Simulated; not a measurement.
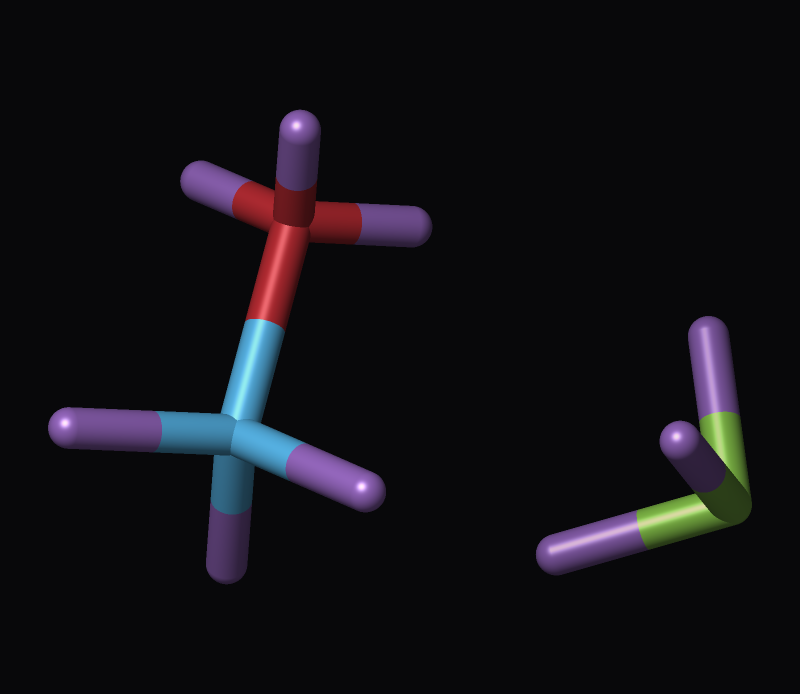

Simulated data, not a measurement (program: the program).

Colours: germanium blue, carbon red, hydrogen purple, arsenic green.

### What is the molecular formula?

CH₉AsGe, 12 atoms: 1 carbon, 9 hydrogen, 1 arsenic and 1 germanium. Judged by distances it falls into 2 fragments: CH6Ge, AsH3.

### Count the bonded pairs by element.

3 Ge–H, 3 As–H, 3 C–H, 1 C–Ge. Sticks follow a distance rule.

Timing: a run of the PBE0-D4/def2-TZVP calculation behind this (12 atoms in its input) took 1.7 min (wall time) on 8 threads of Arm Neoverse V2. The host was shared, and the program was a development build.
